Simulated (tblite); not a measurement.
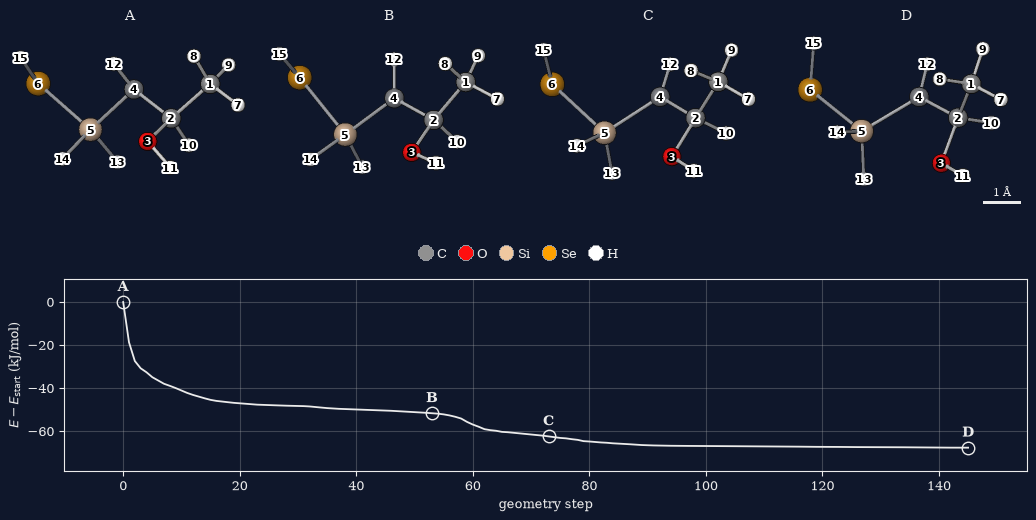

Frames of a relaxation of C$_{3}$H$_{9}$OSeSi (multiplicity 2), marked on the history of the run. Style: ball-and-stick. Shown at a tilt.

All numbers below come from tblite, GFN2-xTB geometry optimisation, gas phase. 

Describe the path.

The energy falls by 67.6 kJ/mol in 145 geometry steps. H12 moves most after the best rigid fit: 1.83 Å. By element the largest moves are H 1.83 Å, O 1.19 Å, Si 0.56 Å, C 0.55 Å, Se 0.38 Å. Among the contacts that change: O3–Si5 3.213 → 2.713 Å, Se6–H15 1.546 → 1.430 Å, C2–C4 1.533 → 1.472 Å, Si5–Se6 2.271 → 2.318 Å. Among the angles between lasting bonds that change: Si5–C4–H12 110.1° → 126.3°, Se6–Si5–H13 109.6° → 101.9°, C2–C4–H12 111.1° → 117.7°. Among other motions, groups turn about C2–O3 by about 30°. Cost: 0.79 s on 1 thread of Arm Neoverse V2 (shared host). From step 0 to 53: H12 moves most (1.00 Å), energy −51.6 kJ/mol. From step 53 to 73: H12 moves most (0.84 Å), energy −10.7 kJ/mol. From step 73 to 145: H13 moves most (0.58 Å), energy −5.25 kJ/mol.
